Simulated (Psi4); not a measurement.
# Run report: H$_{2}$O (charge +1), single-point calculation

H$_{2}$O, charge +1, multiplicity 2, set up with CC3/2ZaPa-NR, UHF (Psi4 1.11).

The geometry comes from this level: GFN2-xTB.

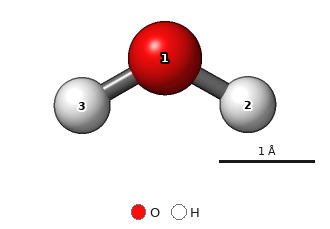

The structure (ball-and-stick view, seen on its broad side; atoms are numbered from 1 in the order of the input). Bond lengths as drawn: H–O 1.00 Å.

## Input file (calc.inp)
```
memory 1.6 GB

molecule geom {
  1 2
  O
  H 1 1.004515
  H 1 1.004548 2 120.68917
}

set basis 2ZaPa-NR
set reference uhf
set freeze_core true
set df_scf_guess false
set screening density
set level_shift 5.0
set maxiter 60

result, w = energy("cc3", return_wfn=True)
print_variables()
```

Command:
```bash
psi4 -n 1 calc.inp calc.out
```

## What the program printed
```
Psi4 1.11 release

   => Loading Basis Set <=

    Name: 2ZAPA-NR
    Role: ORBITAL
    Keyword: BASIS

         ---------------------------------------------------------
                                   SCF
                              UHF Reference
                        1 Threads,   1525 MiB Core
         ---------------------------------------------------------

  ==> Geometry <==

    Molecular point group: cs
    Full point group: Cs

    Geometry (in Angstrom), charge = 1, multiplicity = 2:

       Center              X                  Y                   Z               Mass
    ------------   -----------------  -----------------  -----------------  -----------------
         O            0.048339380340     0.027520617719     0.000000000000    15.994914619570
         H            0.048339380340    -0.976994382281     0.000000000000     1.007825032230
         H           -0.815520425242     0.540222207928     0.000000000000     1.007825032230

  Running in cs symmetry.

  Rotational constants: A =     38.12157  B =     10.97483  C =      8.52156 [cm^-1]
  Rotational constants: A = 1142856.04560  B = 329017.20043  C = 255469.89025 [MHz]
  Nuclear repulsion =    8.731736429678804

  Charge       = 1
  Multiplicity = 2
  Electrons    = 9
  Nalpha       = 5
  Nbeta        = 4

  ==> Algorithm <==

  SCF Algorithm Type is PK.
  DIIS enabled.
  MOM disabled.
  Fractional occupation disabled.
  Guess Type is SAD.
  Energy threshold   = 1.00e-08
  Density threshold  = 1.00e-08
  Integral threshold = 1.00e-12

  ==> Primary Basis <==

  Basis Set: 2ZAPA-NR
    Blend: 2ZAPA-NR
    Number of shells: 16
    Number of basis functions: 30
    Number of Cartesian functions: 31
    Spherical Harmonics?: true
    Max angular momentum: 2

RuntimeError:
Fatal Error: SCREENING=DENSITY has not been implemented for PK.

Printing out the relevant lines from the Psithon --> Python processed input file:
    core.set_global_option("FREEZE_CORE", "true")
    core.set_global_option("DF_SCF_GUESS", "false")
    core.set_global_option("SCREENING", "density")
    core.set_global_option("LEVEL_SHIFT", 5.0)
    core.set_global_option("MAXITER", 60)
--> result, w = energy("cc3", return_wfn=True)
    print_variables()

!----------------------------------------------------------------------------------!
!                                                                                  !
! Fatal Error: SCREENING=DENSITY has not been implemented for PK.                  !
!                                                                                  !
!----------------------------------------------------------------------------------!

    Psi4 run time: 0:00:00.15
```

## Outcome

```json
{"quantity": "outcome", "value": "refused by the program"}
{"quantity": "hardware", "value": "1 thread of Intel Xeon @ 2.50GHz (Skylake/Cascade Lake), 16 GiB of memory available, shared host"}
```

## What went wrong

Settings chosen away from the usual ones: df_scf_guess set to false; screening set to density; level_shift set to 5.0. The program refused the input: “Fatal Error: SCREENING=DENSITY has not been implemented for PK.”

Timing: the Psi4 run behind this (3 atoms in its input) lasted 1.3 s of wall time on one thread of Intel Xeon Platinum 8259CL (Skylake/Cascade Lake). The machine was shared, so the time is rough.
